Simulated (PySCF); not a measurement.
Frequency calculation, with input and output: SO2F2

System: SO2F2.
Method: RKS-based PBE, S def2-TZVP, O def2-TZVP, F def2-TZVP; non-relativistic Hamiltonian; density fitting (PySCF 2.14.0).

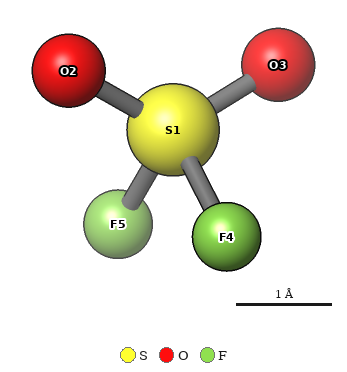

Fig. 1: The input geometry (ball-and-stick view, seen at a tilt; atoms are numbered from 1 in the order of the input). Bond lengths as drawn: F–S 1.58 Å and O–S 1.43 Å.

**Input**
```python
from pyscf import gto, scf, dft
mol = gto.M(atom='''
S      0.000000     0.000000    -0.190029
O      0.000000     1.265703    -0.844788
O      0.000000    -1.265703    -0.844788
F      1.164838     0.000000     0.871327
F     -1.164838     0.000000     0.871327''',
    basis={'S': 'def2-TZVP', 'O': 'def2-TZVP', 'F': 'def2-TZVP'},
    charge=0, spin=0)
mf = dft.RKS(mol, xc='PBE')
mf.grids.atom_grid = (75, 302)
aux = {'S': 'def2-universal-JKFIT', 'O': 'def2-universal-JKFIT', 'F': 'def2-universal-JKFIT'}
mf = mf.density_fit(auxbasis=aux)
mf.conv_tol = 1e-09
mf.diis_space = 10
mf.max_cycle = 60
mf.verbose = 4
mf.kernel()
```

The script is an equivalent of the set-up of the self-consistent field. The run itself was carried out by a driver, which started from the orbitals of the step before it where there was one and computed the further properties.

Launch command:
```bash
OMP_NUM_THREADS=4 python axn.py task.json out
```

**What the program printed**
```
init E= -747.997354127206
  HOMO = -0.326777179673279  LUMO = -0.0661322688721624  gap/eV = 7.09251
cycle= 1 E= -747.997354127207  delta_E= -9.09e-13  |g|= 2.66e-06  |ddm|= 2.34e-06
  HOMO = -0.326777542871321  LUMO = -0.0661326387019804  gap/eV = 7.09251
Extra cycle  E= -747.9973541272  delta_E= 7.28e-12  |g|= 7.36e-06  |ddm|= 5.33e-06
converged SCF energy = -747.9973541272
```

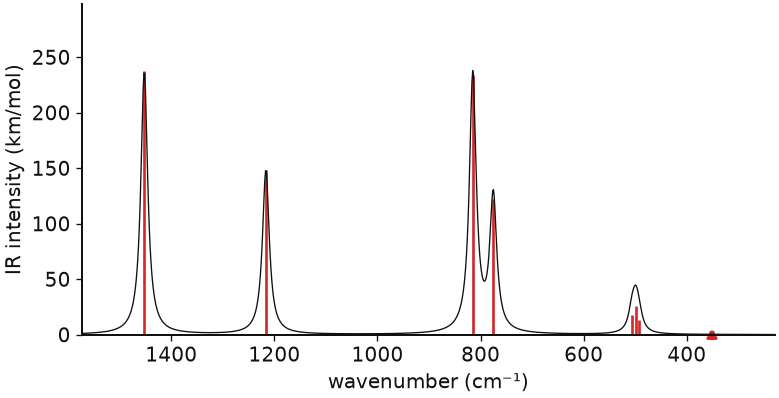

Fig. 2: Harmonic infrared spectrum, unscaled: sticks (degenerate modes added up, dark ones marked on the axis) with a Lorentzian envelope of 16 cm⁻¹ full width, scaled to the tallest stick. 9 modes from 350 to 1452 cm⁻¹, none imaginary. The strongest line is at 1452 cm⁻¹ (238 km/mol). All modes, in cm⁻¹ (km/mol): 350 (0.0), 352 (0.0), 493 (13.4), 499 (26), 506 (17.9), 775 (122), 815 (234), 1216 (149), 1452 (238).

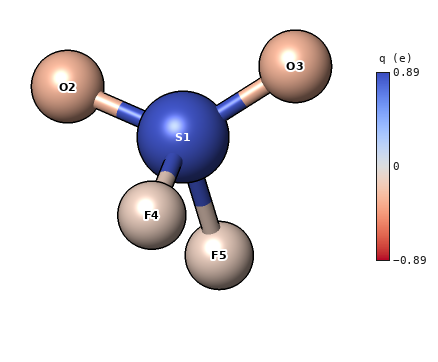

Fig. 3: Mulliken charges, as the colour of each atom (ball-and-stick view, seen at a tilt; atoms are numbered from 1 in the order of the input; Mulliken charges depend strongly on the basis). By element: S +0.85, O −0.29 and F −0.13 e.

**Key numbers**

```tsv
quantity	value
outcome	converged
total energy	−747.997354 hartree
HOMO	−8.89 eV
LUMO	−1.80 eV
zero-point energy	0.014717 hartree
dipole moment	0.90 D
wavenumbers, lowest and highest	350 and 1452 cm⁻¹
hardware	4 threads of Arm Neoverse V2, 112 GiB of memory available, shared host
wall time	2.6 min (CPU time 6.5 min)
peak memory	1.7 GiB
```
